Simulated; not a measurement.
**The perfect zigzag TaS2 nanoribbon (N = 3, bare edges)**

Aim: is the zigzag TaS2 nanoribbon (N = 3, bare edges) a metal or a semiconductor?

Method: DFT PBE, plane waves, PAW; relaxation of a wire's period, in the first sound run; inputs show where later runs differ.

### 1. Set-up

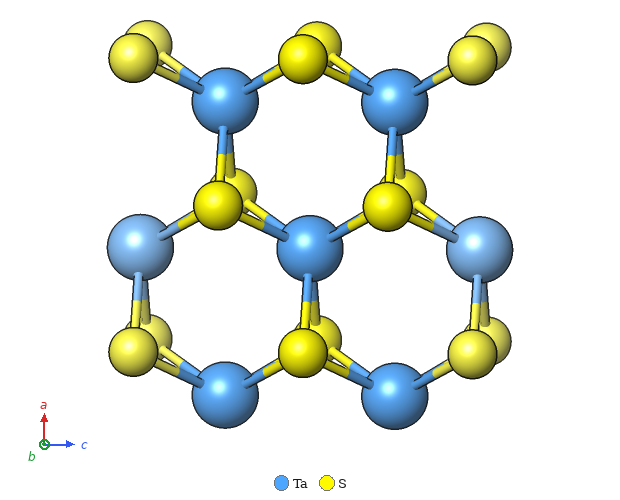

The cell as given, from the side, with the c axis across the page (tantalum blue, sulfur yellow). Some periodic images of atoms are drawn too.

The cell holds 9 atoms: 3 Ta and 6 S. Cell: a = 13.749 Å, b = 10.140 Å, c = 3.340 Å, α = 90.0°, β = 90.0°, γ = 90.0°. Vacuum lies along a and b. The structure's axis is c.

### 2. Relaxation of atoms and period

Band widths follow the bond lengths, so the wire is relaxed first. The atoms and the third cell vector are free; the box across stays fixed as vacuum. Moments are seeded so that a magnetic state can form if it lies lower. A Fermi-Dirac smearing is set since the result may be a metal. The pressure printed is a third of the stress's trace over the whole box, vacuum included; only the stress along the axis is relaxed.

The input, input.yaml:

```yaml
crystal:
  lattice:
    - [13.749, 0.0, 0.0]
    - [0.0, 10.14, 0.0]
    - [0.0, 0.0, 3.34]
  atoms:
    - { symbol: Ta, position: [0.254563968, 0.5, 0.0], spin: 0.6 }
    - { symbol: S, position: [0.535071627, 0.654832347, 0.0] }
    - { symbol: S, position: [0.535071627, 0.345167653, 0.0] }
    - { symbol: Ta, position: [0.675325456, 0.5, 0.0], spin: 0.6 }
    - { symbol: S, position: [0.324690883, 0.654832347, 0.5] }
    - { symbol: S, position: [0.324690883, 0.345167653, 0.5] }
    - { symbol: Ta, position: [0.464944712, 0.5, 0.5] }
    - { symbol: S, position: [0.745452371, 0.654832347, 0.5] }
    - { symbol: S, position: [0.745452371, 0.345167653, 0.5] }
magnetization:
  spin_polarized: true
kpoints:
  mp_grid: { grid: [1, 1, 24] }
scf:
  occupations: { method: fermi_dirac, width: 0.05 }
hamiltonian:
  xc: pbe
relax:
  cell: { fix: [a, b, alpha, beta, gamma] }
  max_steps: 60
```

Started as:

```sh
> dft run input.yaml --threads 8 --pin off --max-ram 16384MiB --backend cpu --events-out ev --progress --plain --runs-dir out
```

Numbers of over 12 decimals in the logs are rounded to 6 here.

Output:

```text
Engine: dft, x86_64-unknown-linux-gnu
Pseudopotentials: kind: paw
Pseudopotential: Ta, paw, valence charge 13, recommended cutoff 420 eV (normal), Ta.paw
Pseudopotential: S, paw, valence charge 6, recommended cutoff 420 eV (normal), S.paw
Functional definition: PBE
  parameter kappa = 0.804
  parameter beta = 0.066725
  exchange = pbe_x(kappa = kappa, mu = beta*pi^2/3)
  correlation = pbe_c(beta = beta)
Crystal: 9 atoms, lattice volume = 465.646 Å³
Basis set: ecut = 420 eV, 9111 PW (Γ), exchange–correlation on 192×144×48 points (8 copies of the dense FFT grid, shifted against one another)
Bands: 48, of which v1, the nominal top of the filled ones, is band 38 counted from 1 (37 counted from 0)
Symmetry: 4 space group operations
Space group: Pmm2 (ITA 25), of the structure as read, at distance tolerance 7.8e-5 Å
Magnetic group: BNS 25.57 (UNI 155), of the structure as read, at distance tolerance 7.8e-5 Å
k-points: 13 of 24
Non-local potential: Ta, projectors of the file, l = 0: 3, l = 1: 2, l = 2: 2, l = 3: 1
Non-local potential: S, projectors of the file, l = 0: 2, l = 1: 2, l = 2: 2
PAW form: soft (Blöchl's): semilocal exchange-correlation on the pseudo side does not see the compensation charge
PAW one-centre angular grid: Ta, 590 points (default); XC on 64 Gauss nodes
PAW one-centre angular grid: S, 110 points (default); XC on 64 Gauss nodes
Initial density: superposition of atomic densities (neutral atoms: chi_scale 0, normalization atom)
Starting moments: Σ|m| = 1.2 μB on 2 of 9 sites
Initial wavefunctions: pseudopotential atomic-orbital guess
Functional: x = pbe(κ = 0.804, μ = 0.219515), c = pbe(β = 0.066725)
SCF iter   1: F=—  HF=-35218.202097 eV  |F-HF|=—  |Δ(HF+E_count)|=         —  Δρ=1.91e-2 (↑1.91e-2 ↓1.75e-2)  dr2=2.19e1  dr2_m=3.38e-2  M=0.763 μB ∫|m|=0.900 μB  β_m=0.30  ethr=3.10e-3  ⟨swp⟩=8.8  Hψ=5885  notcnv=0
Mixer restart at iter 1: flushing history
preconditioner: auto → LDOS  [metal: Δε(μ)=0.004 eV  Ē_g=8.171 eV  σ=0.050 eV  W_gap=0.02  n_scr=56 (ndim 8)  ℏωp=12.3 eV  f_vac=0.511  D(μ)=5.72/eV (n_scr^D=22)]
spin=Collinear: LDOS preconditioning applied to the charge; magnetization (m = ρ↑ − ρ↓) channel mixes plain (no charge-response kernel on spin).
SCF iter   2: F=—  HF=-35215.397828 eV  |F-HF|=—  |Δ(HF+E_count)|=    2.80e0  Δρ=1.17e-2 (↑1.17e-2 ↓1.11e-2)  dr2=7.61e0  dr2_m=1.69e-2  M=0.738 μB ∫|m|=0.881 μB  β_m=0.47  ethr=3.10e-3  ⟨swp⟩=3.0  Hψ=2385  notcnv=0  defer=95
SCF iter   3: F=—  HF=-35214.642472 eV  |F-HF|=—  |Δ(HF+E_count)|=   7.55e-1  Δρ=7.52e-3 (↑7.13e-3 ↓7.52e-3)  dr2=4.83e0  dr2_m=6.55e-3  M=0.594 μB ∫|m|=0.712 μB  β_m=0.50  ethr=3.10e-3  ⟨swp⟩=3.3  Hψ=2100  notcnv=0  defer=95
SCF iter   4: F=—  HF=-35214.520917 eV  |F-HF|=—  |Δ(HF+E_count)|=   1.22e-1  Δρ=3.57e-3 (↑3.57e-3 ↓3.48e-3)  dr2=6.34e-1  dr2_m=5.31e-3  M=0.612 μB ∫|m|=0.729 μB  β_m=0.72  ethr=3.10e-3  ⟨swp⟩=3.1  Hψ=1623  notcnv=0  defer=52
SCF iter   5: F=—  HF=-35214.549761 eV  |F-HF|=—  |Δ(HF+E_count)|=   2.88e-2  Δρ=1.55e-3 (↑1.55e-3 ↓1.46e-3)  dr2=1.30e-1  dr2_m=2.93e-3  M=0.646 μB ∫|m|=0.752 μB  β_m=0.68  ethr=8.45e-4  ⟨swp⟩=2.5  Hψ=1494  notcnv=0  defer=52
SCF iter   6: F=—  HF=-35214.554473 eV  |F-HF|=—  |Δ(HF+E_count)|=         —  Δρ=1.23e-3 (↑1.09e-3 ↓1.23e-3)  dr2=3.45e-2  dr2_m=4.67e-3  M=0.696 μB ∫|m|=0.813 μB  β_m=0.68  ethr=1.73e-4  ⟨swp⟩=2.5  Hψ=1612  notcnv=0  defer=52
SCF iter   7: F=—  HF=-35214.590370 eV  |F-HF|=—  |Δ(HF+E_count)|=         —  Δρ=2.73e-3 (↑2.16e-3 ↓2.73e-3)  dr2=1.97e-2  dr2_m=2.52e-2  M=1.062 μB ∫|m|=1.188 μB  β_m=0.68  ethr=4.60e-5  ⟨swp⟩=1.8  Hψ=1577  notcnv=0  defer=52
SCF iter   8: F=—  HF=-35214.590755 eV  |F-HF|=—  |Δ(HF+E_count)|=   3.85e-4  Δρ=1.83e-3 (↑9.82e-4 ↓1.83e-3)  dr2=3.20e-2  dr2_m=7.99e-3  M=1.135 μB ∫|m|=1.318 μB  β_m=0.84  ethr=2.62e-5  ⟨swp⟩=2.1  Hψ=1916  notcnv=0  defer=51
SCF iter   9: F=—  HF=-35214.592503 eV  |F-HF|=—  |Δ(HF+E_count)|=   1.75e-3  Δρ=7.07e-4 (↑7.07e-4 ↓6.55e-4)  dr2=4.56e-2  dr2_m=2.77e-4  M=1.209 μB ∫|m|=1.513 μB  β_m=0.92  ethr=2.62e-5  ⟨swp⟩=2.1  Hψ=2086  notcnv=0  defer=50
SCF iter  10: F=—  HF=-35214.593215 eV  |F-HF|=—  |Δ(HF+E_count)|=   7.12e-4  Δρ=5.71e-4 (↑5.71e-4 ↓4.69e-4)  dr2=2.87e-2  dr2_m=2.11e-4  M=1.196 μB ∫|m|=1.572 μB  β_m=0.89  ethr=2.62e-5  ⟨swp⟩=1.4  Hψ=1362  notcnv=0  defer=48
SCF iter  11: F=—  HF=-35214.594099 eV  |F-HF|=—  |Δ(HF+E_count)|=   8.84e-4  Δρ=3.85e-4 (↑3.85e-4 ↓2.95e-4)  dr2=1.14e-2  dr2_m=1.51e-4  M=1.165 μB ∫|m|=1.623 μB  β_m=0.94  ethr=2.62e-5  ⟨swp⟩=1.2  Hψ=1260  notcnv=0  defer=49
SCF iter  12: F=—  HF=-35214.594837 eV  |F-HF|=—  |Δ(HF+E_count)|=   7.38e-4  Δρ=1.84e-4 (↑1.84e-4 ↓1.51e-4)  dr2=6.03e-4  dr2_m=9.07e-5  M=1.103 μB ∫|m|=1.700 μB  β_m=0.90  ethr=1.52e-5  ⟨swp⟩=2.3  Hψ=1756  notcnv=0  defer=52
SCF iter  13: F=—  HF=-35214.595336 eV  |F-HF|=—  |Δ(HF+E_count)|=   4.98e-4  Δρ=1.18e-4 (↑1.18e-4 ↓1.03e-4)  dr2=4.87e-4  dr2_m=3.93e-5  M=1.055 μB ∫|m|=1.743 μB  β_m=0.95  ethr=8.04e-7  ⟨swp⟩=2.2  Hψ=2164  notcnv=0  defer=53
SCF iter  14: F=—  HF=-35214.595421 eV  |F-HF|=—  |Δ(HF+E_count)|=   8.49e-5  Δρ=8.81e-5 (↑8.81e-5 ↓7.34e-5)  dr2=1.23e-4  dr2_m=1.90e-5  M=1.043 μB ∫|m|=1.750 μB  β_m=0.91  ethr=6.49e-7  ⟨swp⟩=2.0  Hψ=1747  notcnv=0  defer=55
SCF iter  15: F=—  HF=-35214.595527 eV  |F-HF|=—  |Δ(HF+E_count)|=   1.06e-4  Δρ=5.48e-5 (↑5.48e-5 ↓4.88e-5)  dr2=1.20e-5  dr2_m=1.01e-5  M=1.025 μB ∫|m|=1.775 μB  β_m=0.92  ethr=1.65e-7  ⟨swp⟩=2.3  Hψ=2119  notcnv=0  defer=56
SCF iter  16: F=—  HF=-35214.595601 eV  |F-HF|=—  |Δ(HF+E_count)|=   7.43e-5  Δρ=4.53e-5 (↑4.53e-5 ↓3.11e-5)  dr2=1.88e-5  dr2_m=5.39e-6  M=1.010 μB ∫|m|=1.806 μB  β_m=0.92  ethr=1.60e-8  ⟨swp⟩=3.1  Hψ=2799  notcnv=0  defer=56
SCF iter  17: F=—  HF=-35214.595628 eV  |F-HF|=—  |Δ(HF+E_count)|=   2.65e-5  Δρ=3.27e-5 (↑3.27e-5 ↓2.43e-5)  dr2=6.91e-6  dr2_m=3.01e-6  M=1.005 μB ∫|m|=1.822 μB  β_m=0.96  ethr=1.60e-8  ⟨swp⟩=2.9  Hψ=2366  notcnv=0  defer=56
SCF iter  18: F=—  HF=-35214.595650 eV  |F-HF|=—  |Δ(HF+E_count)|=   2.17e-5  Δρ=1.47e-5 (↑1.47e-5 ↓1.32e-5)  dr2=6.38e-6  dr2_m=3.82e-7  M=0.996 μB ∫|m|=1.850 μB  β_m=0.87  ethr=9.21e-9  ⟨swp⟩=3.1  Hψ=2771  notcnv=0  defer=56
SCF iter  19: F=—  HF=-35214.595649 eV  |F-HF|=—  |Δ(HF+E_count)|=   2.80e-7  Δρ=6.88e-6 (↑5.28e-6 ↓6.88e-6)  dr2=5.94e-7  dr2_m=1.02e-7  M=0.996 μB ∫|m|=1.856 μB  β_m=0.87  ethr=8.51e-9  ⟨swp⟩=2.0  Hψ=2153  notcnv=0  defer=56
SCF iter  20: F=—  HF=-35214.595650 eV  |F-HF|=—  |Δ(HF+E_count)|=   2.70e-7  Δρ=3.47e-6 (↑3.47e-6 ↓2.58e-6)  dr2=2.00e-7  dr2_m=2.88e-8  M=0.996 μB ∫|m|=1.855 μB  β_m=0.86  ethr=7.92e-10  ⟨swp⟩=2.0  Hψ=1924  notcnv=0  defer=56
[...]
relax step  10: F+E_penalty+E_count = -35215.43241407 eV  Δ(F+E_penalty+E_count) = -1.169e-2 eV  max|allowed force component| = 6.292e-2 eV/Å  Δτ_max = 0.0348 Å  P = +0.020 GPa  Ω = 459.893 Å³  energy of the carried Pulay correction = +3.142e-4 eV  fix = [a, b, alpha, beta, gamma]  reactions: a -0.091, b +0.055 GPa  (16 SCF iters, accepted)
relax step  11: F+E_penalty+E_count = -35215.43245187 eV  Δ(F+E_penalty+E_count) = -3.780e-5 eV  max|allowed force component| = 6.184e-2 eV/Å  Δτ_max = 0.0105 Å  P = +0.010 GPa  Ω = 460.553 Å³  energy of the carried Pulay correction = +2.780e-4 eV  fix = [a, b, alpha, beta, gamma]  reactions: a -0.038, b +0.071 GPa  (7 SCF iters, dr2 threshold 2.47e-7 eV, accepted)
relax step  12: F+E_penalty+E_count = -35215.43276454 eV  Δ(F+E_penalty+E_count) = -3.127e-4 eV  max|allowed force component| = 6.008e-3 eV/Å  Δτ_max = 0.0058 Å  P = -0.002 GPa  Ω = 460.464 Å³  energy of the carried Pulay correction = +2.829e-4 eV  fix = [a, b, alpha, beta, gamma]  reactions: a -0.056, b +0.045 GPa  (7 SCF iters, dr2 threshold 2.39e-7 eV, accepted)
Initial wavefunctions: pseudopotential atomic-orbital guess (no wavefunctions were taken with the density)
iter 1 solved again at ethr=6.60e-7 eV; its pass at ethr=3.10e-3 eV (dr2=4.95e-4 eV) is discarded
SCF iter   1: F=—  HF=-35215.432404 eV  |F-HF|=—  |Δ(HF+E_count)|=         —  Δρ=4.57e-6 (↑4.57e-6 ↓4.52e-6)  dr2=5.08e-8  dr2_m=1.37e-9  M=1.085 μB ∫|m|=1.353 μB  β_m=0.65  ethr=6.60e-7  ⟨swp⟩=3.9  Hψ=9597  notcnv=0
eigensolver tolerance schedule: the retry pair's looser diagonalisation over-reported the residual by 9748.64 of it (diagonalisation noise at an unbounded share of the residual, at the tolerance the schedule requests for it); recorded, not acted on — ethr = c·dr2/N_el stays at c = 1.0e-1
preconditioner: auto → LDOS  [metal: Δε(μ)=0.059 eV  Ē_g=7.699 eV  σ=0.050 eV  W_gap=0.27  n_scr=30 (ndim 8)  ℏωp=12.4 eV  f_vac=0.538  D(μ)=4.37/eV (n_scr^D=16)]
spin=Collinear: LDOS preconditioning applied to the charge; magnetization (m = ρ↑ − ρ↓) channel mixes plain (no charge-response kernel on spin).
SCF iter   2: F=—  HF=-35215.432502 eV  |F-HF|=—  |Δ(HF+E_count)|=   9.85e-5  Δρ=1.67e-6 (↑1.67e-6 ↓1.66e-6)  dr2=1.03e-8  dr2_m=1.31e-9  M=1.085 μB ∫|m|=1.353 μB  β_m=0.57  ethr=6.77e-11  ⟨swp⟩=3.6  Hψ=3449  notcnv=0
SCF iter   3: F=—  HF=-35215.432502 eV  |F-HF|=—  |Δ(HF+E_count)|=   8.67e-9  Δρ=8.38e-7 (↑8.38e-7 ↓8.20e-7)  dr2=1.33e-9  dr2_m=9.66e-10  M=1.085 μB ∫|m|=1.353 μB  β_m=0.71  ethr=1.37e-11  ⟨swp⟩=2.1  Hψ=1801  notcnv=0
SCF iter   4: F=—  HF=-35215.432502 eV  |F-HF|=—  |Δ(HF+E_count)|=   3.55e-9  Δρ=4.13e-7 (↑4.13e-7 ↓3.85e-7)  dr2=1.56e-10  dr2_m=6.47e-10  M=1.085 μB ∫|m|=1.354 μB  β_m=0.85  ethr=1.77e-12  ⟨swp⟩=2.0  Hψ=2203  notcnv=0
SCF iter   5: F=—  HF=-35215.432502 eV  |F-HF|=—  |Δ(HF+E_count)|=  4.73e-10  Δρ=2.51e-7 (↑2.51e-7 ↓1.84e-7)  dr2=3.86e-10  dr2_m=1.86e-10  M=1.085 μB ∫|m|=1.354 μB  β_m=0.93  ethr=1.00e-12  ⟨swp⟩=2.0  Hψ=2185  notcnv=0
SCF iter   6: F=—  HF=-35215.432502 eV  |F-HF|=—  |Δ(HF+E_count)|=   1.33e-9  Δρ=1.65e-7 (↑1.65e-7 ↓1.28e-7)  dr2=1.33e-10  dr2_m=7.87e-11  M=1.085 μB ∫|m|=1.354 μB  β_m=0.96  ethr=1.00e-12  ⟨swp⟩=2.6  Hψ=2249  notcnv=0
SCF iter   7: F=—  HF=-35215.432502 eV  |F-HF|=—  |Δ(HF+E_count)|=  9.46e-10  Δρ=9.69e-8 (↑9.69e-8 ↓6.21e-8)  dr2=2.78e-10  dr2_m=9.53e-12  M=1.084 μB ∫|m|=1.354 μB  β_m=0.84  ethr=1.00e-12  ⟨swp⟩=6.0  Hψ=5533  notcnv=0
SCF iter   8: F=-35215.432502 eV  HF=-35215.432502 eV  |F-HF|=2.18e-11  |Δ(HF+E_count)|=  7.28e-12  Δρ=4.98e-8 (↑4.98e-8 ↓3.20e-8)  dr2=4.32e-11  dr2_m=4.56e-12  M=1.084 μB ∫|m|=1.354 μB  ethr=1.00e-12  ⟨swp⟩=3.2  Hψ=4811  notcnv=0
SCF 13 converged in 8 iterations: F = -35215.432502 eV  dr2 = 4.32e-11
relax step  13: F+E_penalty+E_count = -35215.43250230 eV  Δ(F+E_penalty+E_count) = +2.622e-4 eV  max|allowed force component| = 6.005e-3 eV/Å  Δτ_max = 0.0000 Å  P = -0.003 GPa  Ω = 460.464 Å³  fix = [a, b, alpha, beta, gamma]  reactions: a -0.056, b +0.045 GPa  stress off target by 2.56e-3 GPa on what of the cell is left free  SCF on the basis re-selected at this cell (its energy is not comparable with the rows above)  (8 SCF iters)
basis re-selected at this cell: Δ(F+E_penalty+E_count) = +2.622e-4 eV, ΔP = -0.000 GPa vs the last step (what re-selecting the basis moved, of the pressure what is left beyond the Pulay correction that the steps carried, after the strain that the cell walked since its last selection, with what the two solves' SCF thresholds leave and, on support functions, any second-order correction that the steps lacked; it is no m [...]
SCF converged after 8 iterations
Magnetization: 1.0845 μB (38.0422 up, 36.9578 down)
Absolute magnetization: 1.3530 μB (∫|ρ↑−ρ↓|, with the PAW one-centre terms)
Spin contamination: 0.1259 ħ² per cell (⟨S²⟩ above its minimum at these occupations)
Per-site moments (μB) at R_I (Å): [(-0.050184, 0.998479), (0.021098, 1.015987), (0.021098, 1.015987), (0.021527, 1.005784), (-9.862455106212276e-5, 0.998479), (-9.862455106194871e-5, 0.998479), (0.025822, 1.029756), (0.338645, 1.005784), (0.338645, 1.005784)]
Free energy (F): -35215.432502 eV
Harris-Foulkes:  -35215.432502 eV  (|F-HF|=2.18e-11)
Internal energy: -35215.397567 eV  (E = F + TS)
E sigma→0 (E₀):  -35215.415035 eV
Entropy (-TS):   -0.034935 eV (-3.882 meV/atom)
Fermi energy:    0.639870 eV
--- Per-component energies (eV) ---
  E_band       = -1261.395192
  E_kinetic    = 1734.292261
  E_local      = -17050.281429  (includes V_loc(G=0)·N_el)
  E_nonlocal   = 214.440526
  E_hartree    = 7670.794670
  E_xc         = -1235.338854
  E_vxc        = -1132.781481  (∫ρ·V_xc dr)
  E_paw        = -28791.452448  (= ΣΔE_a)
  E_vpaw       = -368.654669  (= ΣTr[D̂ρ^β])
  E_aug_tail   = 0.000454  (compensation charges beyond the density's cutoff)
  E_ewald      = 2242.147253
  E_smearing   = -0.034935  (= −TS)
  E_closure    = 0.000000  (closes the sum)
  Σ components = -35215.432502   (vs F -35215.432502, Δ=0.00e0)
--- Forces (eV/Å), atoms counted from 1 ---
  atom   1  Ta    -0.00340201     0.00000000     0.00000000
  atom   2  S     -0.00117108    -0.00078805     0.00000000
  atom   3  S     -0.00117108     0.00078805     0.00000000
  atom   4  Ta    -0.00002190     0.00000000     0.00000000
  atom   5  S     -0.00090222     0.00196814     0.00000000
  atom   6  S     -0.00090222    -0.00196814     0.00000000
  atom   7  Ta     0.00600559     0.00000000     0.00000000
  atom   8  S      0.00078355    -0.00131868     0.00000000
  atom   9  S      0.00078355     0.00131868     0.00000000
  max |Σ_I F_I| component: 2.17e-6 eV/Å
--- Stress (GPa, compression-positive) ---
       -0.055803       0.000000       0.000000
        0.000000       0.045403       0.000000
        0.000000       0.000000       0.002564
  P = ⅓ Tr σ = -0.0026 GPa (-0.026 kbar)
--- Relaxed structure (12 steps of the walk, 10 accepted, 1 SCFs on fresh bases) ---
  F+E_penalty+E_count = -35215.43250230 eV   max|allowed force component| = 6.005e-3 eV/Å   (the final SCF, on the basis selected at the relaxed cell)
  cell:  # Å, volume = 460.4642 Å³
    - [13.749, 0.0, 0.0]
    - [0.0, 10.14, 0.0]
    - [0.0, 0.0, 3.302834]
  atoms:
    - { symbol: Ta, position: [0.280499, 0.5, 0.0] }
    - { symbol: S, position: [0.531842, 0.657389, 0.0] }
    - { symbol: S, position: [0.531842, 0.342611, 0.0] }
    - { symbol: Ta, position: [0.668288, 0.5, 0.0] }
    - { symbol: S, position: [0.315311, 0.668024, 0.500000] }
    - { symbol: S, position: [0.315311, 0.331976, 0.500000] }
    - { symbol: Ta, position: [0.460662, 0.5, 0.500000] }
    - { symbol: S, position: [0.750755, 0.637090, 0.500000] }
    - { symbol: S, position: [0.750755, 0.362910, 0.500000] }
```

Run time: 2.8 min. Hardware: 8 threads of AMD EPYC 7R43, shared host; peak memory 1.4 GiB.

The steps of the relaxation:

```csv
step,energy less that of the first step (eV),largest force component (eV/Å),pressure (GPa),volume (Å³)
1,0.0000,2.9220,-1.55,465.65
2,-0.6445,0.9547,-0.13,462.45
3,-0.7515,0.8136,0.33,455.86
4,-0.7933,0.2384,-0.13,458.35
5,-0.7949,0.4313,-0.19,460.58
6,-0.8124,0.2546,-0.09,459.33
7,-0.8251,0.3044,-0.01,459.13
8,-0.8030,0.3794,0.08,460.45
9,-0.8069,0.4170,0.15,459.79
10,-0.8368,0.0629,0.02,459.89
11,-0.8368,0.0618,0.01,460.55
12,-0.8371,0.0060,0.00,460.46
13*,-0.8369,0.0060,0.00,460.46
```

Relaxation steps marked * repeat the geometry before them on a plane-wave basis chosen anew for their cell, so energy and pressure can jump there. Relaxation steps 8, 9 were tried and not accepted.

The run keeps the 4 symmetry operations that it works with, so distortions that break them were not tested.

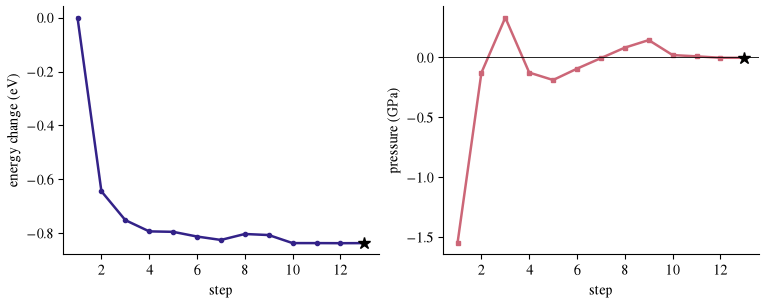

Energy and pressure along the relaxation. Stars mark steps on a basis chosen anew.

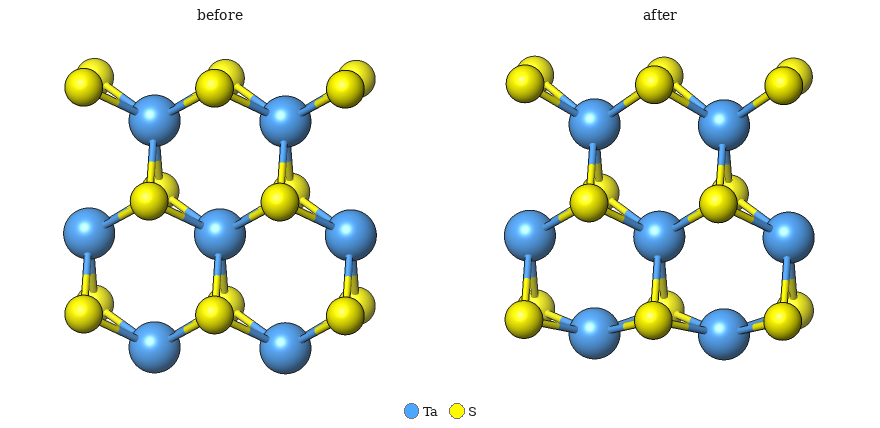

Before and after, at one scale.

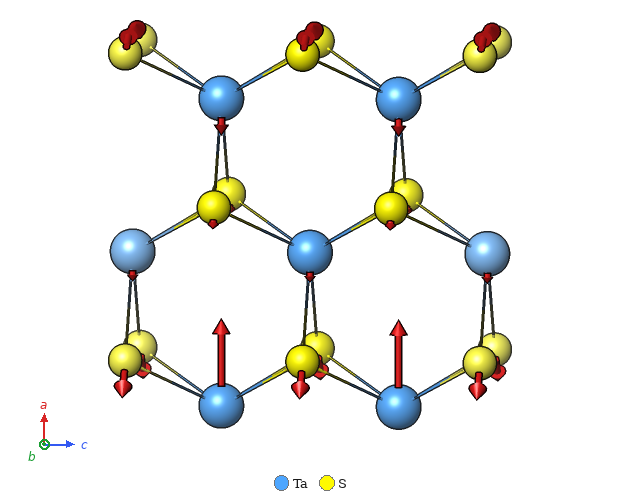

Displacements in the relaxation, exaggerated, measured against the changing cell; the longest in the cell stands for 0.36 Å. Some periodic images of atoms are drawn too.

```
cell as run  before  after  change
      c (Å)   3.340  3.303  -1.1 %
```

The atoms that moved most (Å, along periodic axes as changes of fractional coordinates times the final cell, across vacuum about the mean position):

| atom | dx | dy | dz | length |
| --- | --- | --- | --- | --- |
| Ta1 | 0.357 | 0.000 | 0.000 | 0.357 |
| S8 | 0.073 | -0.180 | 0.000 | 0.194 |
| S9 | 0.073 | 0.180 | 0.000 | 0.194 |
| S5 | -0.129 | 0.134 | 0.000 | 0.186 |
| S6 | -0.129 | -0.134 | 0.000 | 0.186 |
| Ta4 | -0.097 | 0.000 | 0.000 | 0.097 |
| Ta7 | -0.059 | 0.000 | 0.000 | 0.059 |
| S2 | -0.044 | 0.026 | 0.000 | 0.051 |

Numbers from this step:

* energy at zero smearing: -35215.4150 eV
* total moment: 1.084 μB
* absolute moment: 1.353 μB
* cell length along the wire: 3.303 Å

(Part 1 of 5 ends here.)

[Logs are printed without paths, hosts, clocks, repeated set-up lines and the standing remarks that a program may print on its own settings, such as how far it seeks lower states.]

[Hosts, paths, dates, database ids (printed as entryN), source tags and the programs' standing remarks are cut or masked in the printed files.]
